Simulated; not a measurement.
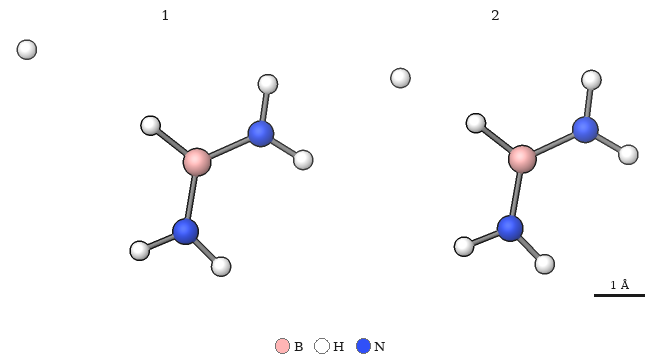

Two geometries of BN2H6 (multiplicity 2), drawn at one scale. One is the start of a relaxation, the other its converged end. A ball-and-stick model, seen face on.

Method: UKS PBE/6-31G*. Set-up: collinear spin; force threshold 0.03 eV/Å; at most 50 steps.

> Which one is relaxed?

Structure 1 is the relaxed one. The run was meant to prepare an end point of a later path (reaction) calculation, from a guessed geometry; whether the relaxed structure still is that end point isn't judged here. An H atom moves most after the best rigid fit: 1.05 Å. Largest moves by element: H 1.05 Å, N 0.14 Å, B 0.11 Å. Some distances before and after: B–H 1.204 → 1.210 Å. The energy falls by 0.050 eV in 8 geometry steps. Largest force component: 0.29 eV/Å at the start, 0.0091 eV/Å at the end.

Timing: the PBE/6-31G* relaxation behind this (9 atoms in its input) took 20 s of wall time on one thread of Arm Neoverse V2, with a peak memory of 0.13 GiB. The host was shared with other jobs. The program was a development build.
